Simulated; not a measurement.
# Molecular dynamics, with input and output: CH$_{5}$GaO (part 1 of 3)

The run: molecular dynamics of CH$_{5}$GaO. Method and program: RKS B3LYP-D4/def2-SVP.

It belongs to a series of runs on one base structure; here: dynamics from the last frame of an earlier run. Figures and captions count atoms from 1; the log counts them from 0 in places.

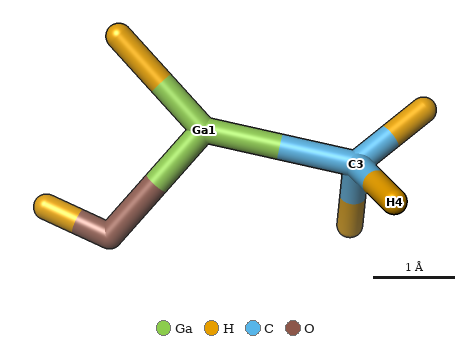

Fig. 1: The input geometry (stick view, seen at a tilt; atoms are numbered from 1 in the order of the input). Sticks mark near contacts.

### Input
```yaml
crystal:
  periodic: [false, false, false]
  atoms:
    - { symbol: Ga, position_ang: [0.119091, -0.162745, -0.009159] }
    - { symbol: H, position_ang: [-0.380115, 0.155398, 1.445097] }
    - { symbol: C, position_ang: [1.682554, -0.3452, -1.146006] }
    - { symbol: H, position_ang: [1.975953, -1.345337, -1.579318] }
    - { symbol: H, position_ang: [1.261724, 0.326183, -1.952015] }
    - { symbol: H, position_ang: [2.698881, 0.066914, -0.946602] }
    - { symbol: O, position_ang: [-1.502538, -0.034493, -0.78635] }
    - { symbol: H, position_ang: [-2.079785, 0.223182, -0.180927] }
basis:
  gaussian: { orbitals: def2-SVP }
hamiltonian:
  xc: b3lyp
  dispersion: d4
md:
  timestep: 0.25
  n_steps: 150
  ensemble: nvt_langevin
  temperature: 400.0
  initial_velocities: maxwell_boltzmann
  seed: 306901
  friction: 0.001
```

Command:
```bash
dft run input.yaml --threads 1 --pin off --max-ram 2048MiB --backend cpu --events-out ev --progress --plain --runs-dir out
```

### What the program printed
```
Engine: dft, aarch64-unknown-linux-gnu
Functional definition: B3LYP
  parameter a0 = 0.2
  parameter ax = 0.72
  parameter ac = 0.81
  exchange = (1 - a0 - ax)*slater_x + ax*b88_x + a0*exact_x
  correlation = (1 - ac)*vwn_rpa_c + ac*lyp_c
912 factors; integrals over basis functions are off by at most 3.6e-4 eV
mean field evaluation 1: about -55524.9220 eV, gradient 7.5e1 eV
mean field evaluation 2: about -55484.7110 eV, gradient 1.5e2 eV
mean field evaluation 4: about -55535.5694 eV, gradient 9.7e0 eV
mean field evaluation 8: about -55535.7977 eV, gradient 1.2e-1 eV
mean field -55535.79776156 eV, -2040.9029242217 hartree, gradient 5.3e-5 eV, S^2 0.000000; 0 other end points of the search recorded, 0 dependent functions left out
the calculation of the forces begins
reference -55535.79798852 eV, -2040.9029325624 hartree; 25, 25 occupied and 60, 60 virtual orbitals, 912 factors
md step     0: t =     0.00 fs  T =   350.0 K  F+E_penalty+E_count = -55535.98356871 eV  E_kin = 0.361928 eV  (25 SCF iters)
these checks for a lower state are left out or cut short: starts, cluster_reference, orbital_swaps, neighbouring_geometries, increment
912 factors; integrals over basis functions are off by at most 3.6e-4 eV
mean field evaluation 16: about -55535.7481 eV, gradient 7.6e-1 eV
mean field -55535.75404634 eV, -2040.9013177170 hartree, gradient 6.7e-5 eV, S^2 0.000000; 0 other end points of the search recorded, 0 dependent functions left out
the calculation of the forces begins
reference -55535.75427333 eV, -2040.9013260587 hartree; 25, 25 occupied and 60, 60 virtual orbitals, 912 factors
md step     1: t =     0.25 fs  T =   313.2 K  F+E_penalty+E_count = -55535.93977181 eV  E_kin = 0.323886 eV  (26 SCF iters)
[... from here on the SCF iterations and repeated set-up lines of each step are left out, up to the last step ...]
md step     2: t =     0.50 fs  T =   299.8 K  F+E_penalty+E_count = -55535.92464288 eV  E_kin = 0.310041 eV  (26 SCF iters)
md step     3: t =     0.75 fs  T =   321.4 K  F+E_penalty+E_count = -55535.94308210 eV  E_kin = 0.332383 eV  (26 SCF iters)
md step     4: t =     1.00 fs  T =   360.6 K  F+E_penalty+E_count = -55535.99089314 eV  E_kin = 0.372863 eV  (26 SCF iters)
md step     5: t =     1.25 fs  T =   420.2 K  F+E_penalty+E_count = -55536.05556908 eV  E_kin = 0.434519 eV  (26 SCF iters)
md step     6: t =     1.50 fs  T =   487.9 K  F+E_penalty+E_count = -55536.12267577 eV  E_kin = 0.504508 eV  (25 SCF iters)
md step     7: t =     1.75 fs  T =   546.6 K  F+E_penalty+E_count = -55536.17913578 eV  E_kin = 0.565259 eV  (25 SCF iters)
md step     8: t =     2.00 fs  T =   582.3 K  F+E_penalty+E_count = -55536.21622321 eV  E_kin = 0.602165 eV  (25 SCF iters)
md step     9: t =     2.25 fs  T =   599.1 K  F+E_penalty+E_count = -55536.23049277 eV  E_kin = 0.619466 eV  (25 SCF iters)
md step    10: t =     2.50 fs  T =   590.4 K  F+E_penalty+E_count = -55536.22262679 eV  E_kin = 0.610518 eV  (25 SCF iters)
md step    11: t =     2.75 fs  T =   563.2 K  F+E_penalty+E_count = -55536.19667760 eV  E_kin = 0.582369 eV  (25 SCF iters)
md step    12: t =     3.00 fs  T =   531.7 K  F+E_penalty+E_count = -55536.15856249 eV  E_kin = 0.549841 eV  (25 SCF iters)
md step    13: t =     3.25 fs  T =   483.7 K  F+E_penalty+E_count = -55536.11422291 eV  E_kin = 0.500216 eV  (25 SCF iters)
md step    14: t =     3.50 fs  T =   443.6 K  F+E_penalty+E_count = -55536.06914483 eV  E_kin = 0.458715 eV  (26 SCF iters)
md step    15: t =     3.75 fs  T =   402.3 K  F+E_penalty+E_count = -55536.02789778 eV  E_kin = 0.416014 eV  (27 SCF iters)
md step    16: t =     4.00 fs  T =   372.3 K  F+E_penalty+E_count = -55535.99363207 eV  E_kin = 0.384960 eV  (27 SCF iters)
md step    17: t =     4.25 fs  T =   341.1 K  F+E_penalty+E_count = -55535.96867168 eV  E_kin = 0.352681 eV  (27 SCF iters)
md step    18: t =     4.50 fs  T =   330.6 K  F+E_penalty+E_count = -55535.95486481 eV  E_kin = 0.341831 eV  (27 SCF iters)
md step    19: t =     4.75 fs  T =   332.1 K  F+E_penalty+E_count = -55535.95308012 eV  E_kin = 0.343424 eV  (26 SCF iters)
md step    20: t =     5.00 fs  T =   343.3 K  F+E_penalty+E_count = -55535.96362270 eV  E_kin = 0.355004 eV  (24 SCF iters)
md step    21: t =     5.25 fs  T =   368.8 K  F+E_penalty+E_count = -55535.98577651 eV  E_kin = 0.381322 eV  (24 SCF iters)
md step    22: t =     5.50 fs  T =   405.7 K  F+E_penalty+E_count = -55536.01838645 eV  E_kin = 0.419555 eV  (27 SCF iters)
md step    23: t =     5.75 fs  T =   446.1 K  F+E_penalty+E_count = -55536.05995118 eV  E_kin = 0.461329 eV  (27 SCF iters)
md step    24: t =     6.00 fs  T =   487.6 K  F+E_penalty+E_count = -55536.10835040 eV  E_kin = 0.504229 eV  (26 SCF iters)
md step    25: t =     6.25 fs  T =   533.3 K  F+E_penalty+E_count = -55536.16120082 eV  E_kin = 0.551518 eV  (26 SCF iters)
md step    26: t =     6.50 fs  T =   587.0 K  F+E_penalty+E_count = -55536.21585973 eV  E_kin = 0.607017 eV  (27 SCF iters)
md step    27: t =     6.75 fs  T =   637.2 K  F+E_penalty+E_count = -55536.26899113 eV  E_kin = 0.658880 eV  (26 SCF iters)
md step    28: t =     7.00 fs  T =   689.3 K  F+E_penalty+E_count = -55536.31634619 eV  E_kin = 0.712806 eV  (27 SCF iters)
md step    29: t =     7.25 fs  T =   731.9 K  F+E_penalty+E_count = -55536.35321625 eV  E_kin = 0.756803 eV  (27 SCF iters)
md step    30: t =     7.50 fs  T =   750.7 K  F+E_penalty+E_count = -55536.37475727 eV  E_kin = 0.776285 eV  (27 SCF iters)
md step    31: t =     7.75 fs  T =   751.4 K  F+E_penalty+E_count = -55536.37657897 eV  E_kin = 0.777040 eV  (26 SCF iters)
md step    32: t =     8.00 fs  T =   736.1 K  F+E_penalty+E_count = -55536.35634543 eV  E_kin = 0.761150 eV  (26 SCF iters)
md step    33: t =     8.25 fs  T =   690.5 K  F+E_penalty+E_count = -55536.31436023 eV  E_kin = 0.713989 eV  (26 SCF iters)
md step    34: t =     8.50 fs  T =   636.3 K  F+E_penalty+E_count = -55536.25587903 eV  E_kin = 0.658024 eV  (25 SCF iters)
md step    35: t =     8.75 fs  T =   581.9 K  F+E_penalty+E_count = -55536.19140666 eV  E_kin = 0.601746 eV  (26 SCF iters)
md step    36: t =     9.00 fs  T =   519.2 K  F+E_penalty+E_count = -55536.13556375 eV  E_kin = 0.536907 eV  (27 SCF iters)
md step    37: t =     9.25 fs  T =   484.8 K  F+E_penalty+E_count = -55536.10310575 eV  E_kin = 0.501286 eV  (26 SCF iters)
md step    38: t =     9.50 fs  T =   486.6 K  F+E_penalty+E_count = -55536.10416189 eV  E_kin = 0.503205 eV  (26 SCF iters)
md step    39: t =     9.75 fs  T =   522.7 K  F+E_penalty+E_count = -55536.14045269 eV  E_kin = 0.540502 eV  (26 SCF iters)
md step    40: t =    10.00 fs  T =   580.3 K  F+E_penalty+E_count = -55536.20642361 eV  E_kin = 0.600076 eV  (25 SCF iters)
md step    41: t =    10.25 fs  T =   661.6 K  F+E_penalty+E_count = -55536.29044141 eV  E_kin = 0.684100 eV  (25 SCF iters)
md step    42: t =    10.50 fs  T =   741.3 K  F+E_penalty+E_count = -55536.37737904 eV  E_kin = 0.766559 eV  (25 SCF iters)
md step    43: t =    10.75 fs  T =   806.4 K  F+E_penalty+E_count = -55536.45334670 eV  E_kin = 0.833885 eV  (25 SCF iters)
md step    44: t =    11.00 fs  T =   860.4 K  F+E_penalty+E_count = -55536.50868121 eV  E_kin = 0.889745 eV  (25 SCF iters)
md step    45: t =    11.25 fs  T =   892.0 K  F+E_penalty+E_count = -55536.53928548 eV  E_kin = 0.922376 eV  (25 SCF iters)
md step    46: t =    11.50 fs  T =   898.1 K  F+E_penalty+E_count = -55536.54545724 eV  E_kin = 0.928718 eV  (25 SCF iters)
md step    47: t =    11.75 fs  T =   888.4 K  F+E_penalty+E_count = -55536.53022445 eV  E_kin = 0.918695 eV  (25 SCF iters)
md step    48: t =    12.00 fs  T =   856.4 K  F+E_penalty+E_count = -55536.49798989 eV  E_kin = 0.885610 eV  (25 SCF iters)
md step    49: t =    12.25 fs  T =   820.6 K  F+E_penalty+E_count = -55536.45396731 eV  E_kin = 0.848576 eV  (26 SCF iters)
md step    50: t =    12.50 fs  T =   775.6 K  F+E_penalty+E_count = -55536.40362677 eV  E_kin = 0.802069 eV  (25 SCF iters)
md step    51: t =    12.75 fs  T =   723.7 K  F+E_penalty+E_count = -55536.35208219 eV  E_kin = 0.748400 eV  (25 SCF iters)
md step    52: t =    13.00 fs  T =   680.3 K  F+E_penalty+E_count = -55536.30357026 eV  E_kin = 0.703458 eV  (25 SCF iters)
md step    53: t =    13.25 fs  T =   640.7 K  F+E_penalty+E_count = -55536.26085588 eV  E_kin = 0.662513 eV  (27 SCF iters)
md step    54: t =    13.50 fs  T =   601.8 K  F+E_penalty+E_count = -55536.22666434 eV  E_kin = 0.622360 eV  (26 SCF iters)
md step    55: t =    13.75 fs  T =   575.1 K  F+E_penalty+E_count = -55536.20399284 eV  E_kin = 0.594649 eV  (26 SCF iters)
md step    56: t =    14.00 fs  T =   569.9 K  F+E_penalty+E_count = -55536.19375523 eV  E_kin = 0.589343 eV  (26 SCF iters)
md step    57: t =    14.25 fs  T =   570.0 K  F+E_penalty+E_count = -55536.19635143 eV  E_kin = 0.589406 eV  (26 SCF iters)
md step    58: t =    14.50 fs  T =   595.3 K  F+E_penalty+E_count = -55536.21218176 eV  E_kin = 0.615601 eV  (26 SCF iters)
md step    59: t =    14.75 fs  T =   621.1 K  F+E_penalty+E_count = -55536.24089761 eV  E_kin = 0.642294 eV  (26 SCF iters)
md step    60: t =    15.00 fs  T =   665.7 K  F+E_penalty+E_count = -55536.28162160 eV  E_kin = 0.688368 eV  (26 SCF iters)
md step    61: t =    15.25 fs  T =   709.4 K  F+E_penalty+E_count = -55536.33165950 eV  E_kin = 0.733534 eV  (25 SCF iters)
md step    62: t =    15.50 fs  T =   761.7 K  F+E_penalty+E_count = -55536.38732762 eV  E_kin = 0.787613 eV  (25 SCF iters)
md step    63: t =    15.75 fs  T =   816.1 K  F+E_penalty+E_count = -55536.44455130 eV  E_kin = 0.843877 eV  (25 SCF iters)
md step    64: t =    16.00 fs  T =   864.6 K  F+E_penalty+E_count = -55536.49796674 eV  E_kin = 0.894015 eV  (25 SCF iters)
md step    65: t =    16.25 fs  T =   904.9 K  F+E_penalty+E_count = -55536.54178697 eV  E_kin = 0.935743 eV  (25 SCF iters)
md step    66: t =    16.50 fs  T =   942.5 K  F+E_penalty+E_count = -55536.57058926 eV  E_kin = 0.974637 eV  (25 SCF iters)
md step    67: t =    16.75 fs  T =   952.4 K  F+E_penalty+E_count = -55536.57876616 eV  E_kin = 0.984888 eV  (25 SCF iters)
md step    68: t =    17.00 fs  T =   937.8 K  F+E_penalty+E_count = -55536.56186586 eV  E_kin = 0.969756 eV  (25 SCF iters)
md step    69: t =    17.25 fs  T =   899.4 K  F+E_penalty+E_count = -55536.51865718 eV  E_kin = 0.930006 eV  (25 SCF iters)
md step    70: t =    17.50 fs  T =   837.3 K  F+E_penalty+E_count = -55536.45198047 eV  E_kin = 0.865842 eV  (25 SCF iters)
md step    71: t =    17.75 fs  T =   756.5 K  F+E_penalty+E_count = -55536.36978495 eV  E_kin = 0.782315 eV  (26 SCF iters)
md step    72: t =    18.00 fs  T =   679.0 K  F+E_penalty+E_count = -55536.28427843 eV  E_kin = 0.702101 eV  (25 SCF iters)
md step    73: t =    18.25 fs  T =   614.1 K  F+E_penalty+E_count = -55536.21074178 eV  E_kin = 0.635030 eV  (25 SCF iters)
md step    74: t =    18.50 fs  T =   573.6 K  F+E_penalty+E_count = -55536.16406887 eV  E_kin = 0.593185 eV  (26 SCF iters)
md step    75: t =    18.75 fs  T =   564.8 K  F+E_penalty+E_count = -55536.15211541 eV  E_kin = 0.584032 eV  (26 SCF iters)
md step    76: t =    19.00 fs  T =   585.5 K  F+E_penalty+E_count = -55536.17350514 eV  E_kin = 0.605471 eV  (27 SCF iters)
md step    77: t =    19.25 fs  T =   623.0 K  F+E_penalty+E_count = -55536.21972368 eV  E_kin = 0.644268 eV  (26 SCF iters)
md step    78: t =    19.50 fs  T =   688.2 K  F+E_penalty+E_count = -55536.27702361 eV  E_kin = 0.711697 eV  (26 SCF iters)
md step    79: t =    19.75 fs  T =   745.8 K  F+E_penalty+E_count = -55536.33106132 eV  E_kin = 0.771167 eV  (26 SCF iters)
md step    80: t =    20.00 fs  T =   787.5 K  F+E_penalty+E_count = -55536.37063185 eV  E_kin = 0.814375 eV  (25 SCF iters)
md step    81: t =    20.25 fs  T =   815.4 K  F+E_penalty+E_count = -55536.38904775 eV  E_kin = 0.843205 eV  (27 SCF iters)
md step    82: t =    20.50 fs  T =   813.4 K  F+E_penalty+E_count = -55536.38458405 eV  E_kin = 0.841161 eV  (25 SCF iters)
md step    83: t =    20.75 fs  T =   789.2 K  F+E_penalty+E_count = -55536.35933527 eV  E_kin = 0.816086 eV  (26 SCF iters)
md step    84: t =    21.00 fs  T =   753.9 K  F+E_penalty+E_count = -55536.31780158 eV  E_kin = 0.779583 eV  (25 SCF iters)
md step    85: t =    21.25 fs  T =   705.2 K  F+E_penalty+E_count = -55536.26521016 eV  E_kin = 0.729186 eV  (26 SCF iters)
md step    86: t =    21.50 fs  T =   656.9 K  F+E_penalty+E_count = -55536.20695956 eV  E_kin = 0.679326 eV  (25 SCF iters)
md step    87: t =    21.75 fs  T =   602.5 K  F+E_penalty+E_count = -55536.14792737 eV  E_kin = 0.623010 eV  (25 SCF iters)
md step    88: t =    22.00 fs  T =   542.3 K  F+E_penalty+E_count = -55536.09259669 eV  E_kin = 0.560829 eV  (27 SCF iters)
md step    89: t =    22.25 fs  T =   497.7 K  F+E_penalty+E_count = -55536.04396961 eV  E_kin = 0.514626 eV  (27 SCF iters)
md step    90: t =    22.50 fs  T =   454.9 K  F+E_penalty+E_count = -55536.00402929 eV  E_kin = 0.470360 eV  (27 SCF iters)
md step    91: t =    22.75 fs  T =   429.7 K  F+E_penalty+E_count = -55535.97450093 eV  E_kin = 0.444308 eV  (26 SCF iters)
md step    92: t =    23.00 fs  T =   411.9 K  F+E_penalty+E_count = -55535.95631523 eV  E_kin = 0.425958 eV  (26 SCF iters)
md step    93: t =    23.25 fs  T =   408.2 K  F+E_penalty+E_count = -55535.94971134 eV  E_kin = 0.422079 eV  (26 SCF iters)
md step    94: t =    23.50 fs  T =   414.4 K  F+E_penalty+E_count = -55535.95502200 eV  E_kin = 0.428542 eV  (27 SCF iters)
md step    95: t =    23.75 fs  T =   428.6 K  F+E_penalty+E_count = -55535.97250915 eV  E_kin = 0.443168 eV  (26 SCF iters)
md step    96: t =    24.00 fs  T =   454.9 K  F+E_penalty+E_count = -55536.00111399 eV  E_kin = 0.470412 eV  (27 SCF iters)
md step    97: t =    24.25 fs  T =   492.2 K  F+E_penalty+E_count = -55536.03957657 eV  E_kin = 0.508974 eV  (27 SCF iters)
md step    98: t =    24.50 fs  T =   535.4 K  F+E_penalty+E_count = -55536.08620469 eV  E_kin = 0.553613 eV  (26 SCF iters)
md step    99: t =    24.75 fs  T =   585.4 K  F+E_penalty+E_count = -55536.13769190 eV  E_kin = 0.605363 eV  (27 SCF iters)
md step   100: t =    25.00 fs  T =   636.0 K  F+E_penalty+E_count = -55536.19005535 eV  E_kin = 0.657672 eV  (26 SCF iters)
md step   101: t =    25.25 fs  T =   690.2 K  F+E_penalty+E_count = -55536.23849001 eV  E_kin = 0.713689 eV  (26 SCF iters)
md step   102: t =    25.50 fs  T =   733.5 K  F+E_penalty+E_count = -55536.27687200 eV  E_kin = 0.758461 eV  (28 SCF iters)
md step   103: t =    25.75 fs  T =   755.9 K  F+E_penalty+E_count = -55536.29850589 eV  E_kin = 0.781619 eV  (25 SCF iters)
md step   104: t =    26.00 fs  T =   757.5 K  F+E_penalty+E_count = -55536.29743676 eV  E_kin = 0.783279 eV  (26 SCF iters)
md step   105: t =    26.25 fs  T =   741.1 K  F+E_penalty+E_count = -55536.26963185 eV  E_kin = 0.766316 eV  (25 SCF iters)
md step   106: t =    26.50 fs  T =   686.1 K  F+E_penalty+E_count = -55536.21483076 eV  E_kin = 0.709532 eV  (25 SCF iters)
md step   107: t =    26.75 fs  T =   614.2 K  F+E_penalty+E_count = -55536.13965263 eV  E_kin = 0.635098 eV  (25 SCF iters)
md step   108: t =    27.00 fs  T =   535.1 K  F+E_penalty+E_count = -55536.05742366 eV  E_kin = 0.553340 eV  (25 SCF iters)
md step   109: t =    27.25 fs  T =   470.8 K  F+E_penalty+E_count = -55535.98519053 eV  E_kin = 0.486800 eV  (25 SCF iters)
md step   110: t =    27.50 fs  T =   429.5 K  F+E_penalty+E_count = -55535.93855463 eV  E_kin = 0.444179 eV  (26 SCF iters)
md step   111: t =    27.75 fs  T =   414.3 K  F+E_penalty+E_count = -55535.92783637 eV  E_kin = 0.428371 eV  (26 SCF iters)
md step   112: t =    28.00 fs  T =   442.2 K  F+E_penalty+E_count = -55535.95398676 eV  E_kin = 0.457249 eV  (26 SCF iters)
md step   113: t =    28.25 fs  T =   491.6 K  F+E_penalty+E_count = -55536.00677709 eV  E_kin = 0.508348 eV  (26 SCF iters)
md step   114: t =    28.50 fs  T =   549.8 K  F+E_penalty+E_count = -55536.07070168 eV  E_kin = 0.568534 eV  (26 SCF iters)
md step   115: t =    28.75 fs  T =   606.3 K  F+E_penalty+E_count = -55536.12959453 eV  E_kin = 0.626912 eV  (26 SCF iters)
md step   116: t =    29.00 fs  T =   638.8 K  F+E_penalty+E_count = -55536.16976347 eV  E_kin = 0.660542 eV  (26 SCF iters)
md step   117: t =    29.25 fs  T =   653.8 K  F+E_penalty+E_count = -55536.18393874 eV  E_kin = 0.676034 eV  (26 SCF iters)
md step   118: t =    29.50 fs  T =   637.6 K  F+E_penalty+E_count = -55536.17081095 eV  E_kin = 0.659292 eV  (26 SCF iters)
md step   119: t =    29.75 fs  T =   607.3 K  F+E_penalty+E_count = -55536.13351004 eV  E_kin = 0.627953 eV  (26 SCF iters)
md step   120: t =    30.00 fs  T =   552.9 K  F+E_penalty+E_count = -55536.07768810 eV  E_kin = 0.571741 eV  (27 SCF iters)
md step   121: t =    30.25 fs  T =   481.1 K  F+E_penalty+E_count = -55536.01031777 eV  E_kin = 0.497445 eV  (26 SCF iters)
md step   122: t =    30.50 fs  T =   404.2 K  F+E_penalty+E_count = -55535.93895528 eV  E_kin = 0.418013 eV  (26 SCF iters)
md step   123: t =    30.75 fs  T =   341.5 K  F+E_penalty+E_count = -55535.86961713 eV  E_kin = 0.353177 eV  (26 SCF iters)
md step   124: t =    31.00 fs  T =   278.2 K  F+E_penalty+E_count = -55535.80699486 eV  E_kin = 0.287722 eV  (27 SCF iters)
md step   125: t =    31.25 fs  T =   229.0 K  F+E_penalty+E_count = -55535.75488404 eV  E_kin = 0.236856 eV  (26 SCF iters)
md step   126: t =    31.50 fs  T =   187.6 K  F+E_penalty+E_count = -55535.71627179 eV  E_kin = 0.193961 eV  (23 SCF iters)
md step   127: t =    31.75 fs  T =   166.3 K  F+E_penalty+E_count = -55535.69325394 eV  E_kin = 0.171999 eV  (23 SCF iters)
md step   128: t =    32.00 fs  T =   161.1 K  F+E_penalty+E_count = -55535.68710909 eV  E_kin = 0.166566 eV  (24 SCF iters)
md step   129: t =    32.25 fs  T =   173.2 K  F+E_penalty+E_count = -55535.69838943 eV  E_kin = 0.179151 eV  (23 SCF iters)
md step   130: t =    32.50 fs  T =   199.9 K  F+E_penalty+E_count = -55535.72623430 eV  E_kin = 0.206761 eV  (24 SCF iters)
md step   131: t =    32.75 fs  T =   240.6 K  F+E_penalty+E_count = -55535.76937241 eV  E_kin = 0.248775 eV  (24 SCF iters)
md step   132: t =    33.00 fs  T =   294.9 K  F+E_penalty+E_count = -55535.82590783 eV  E_kin = 0.304982 eV  (26 SCF iters)
md step   133: t =    33.25 fs  T =   355.6 K  F+E_penalty+E_count = -55535.89223172 eV  E_kin = 0.367738 eV  (26 SCF iters)
md step   134: t =    33.50 fs  T =   430.7 K  F+E_penalty+E_count = -55535.96456041 eV  E_kin = 0.445367 eV  (26 SCF iters)
md step   135: t =    33.75 fs  T =   501.1 K  F+E_penalty+E_count = -55536.03838856 eV  E_kin = 0.518228 eV  (27 SCF iters)
md step   136: t =    34.00 fs  T =   567.0 K  F+E_penalty+E_count = -55536.10732815 eV  E_kin = 0.586306 eV  (26 SCF iters)
md step   137: t =    34.25 fs  T =   620.8 K  F+E_penalty+E_count = -55536.16432049 eV  E_kin = 0.641965 eV  (26 SCF iters)
md step   138: t =    34.50 fs  T =   656.1 K  F+E_penalty+E_count = -55536.20241083 eV  E_kin = 0.678505 eV  (26 SCF iters)
md step   139: t =    34.75 fs  T =   666.3 K  F+E_penalty+E_count = -55536.21567452 eV  E_kin = 0.688999 eV  (26 SCF iters)
md step   140: t =    35.00 fs  T =   651.6 K  F+E_penalty+E_count = -55536.20038283 eV  E_kin = 0.673812 eV  (26 SCF iters)
md step   141: t =    35.25 fs  T =   611.9 K  F+E_penalty+E_count = -55536.15691862 eV  E_kin = 0.632763 eV  (26 SCF iters)
md step   142: t =    35.50 fs  T =   548.7 K  F+E_penalty+E_count = -55536.09238798 eV  E_kin = 0.567389 eV  (26 SCF iters)
md step   143: t =    35.75 fs  T =   482.5 K  F+E_penalty+E_count = -55536.02014787 eV  E_kin = 0.498895 eV  (27 SCF iters)
md step   144: t =    36.00 fs  T =   425.7 K  F+E_penalty+E_count = -55535.95799266 eV  E_kin = 0.440232 eV  (26 SCF iters)
md step   145: t =    36.25 fs  T =   397.0 K  F+E_penalty+E_count = -55535.92471737 eV  E_kin = 0.410579 eV  (26 SCF iters)
md step   146: t =    36.50 fs  T =   407.0 K  F+E_penalty+E_count = -55535.93154478 eV  E_kin = 0.420870 eV  (26 SCF iters)
md step   147: t =    36.75 fs  T =   448.7 K  F+E_penalty+E_count = -55535.97807184 eV  E_kin = 0.464012 eV  (26 SCF iters)
md step   148: t =    37.00 fs  T =   524.2 K  F+E_penalty+E_count = -55536.05501732 eV  E_kin = 0.542042 eV  (26 SCF iters)
```

Cost: the B3LYP-D4/def2-SVP dynamics run behind this (8 atoms in its input) needed 8.1 min of wall time on one thread of Arm Neoverse V1, with a peak memory of 0.16 GiB. The host was shared, so the time is rough. The program was a development build.
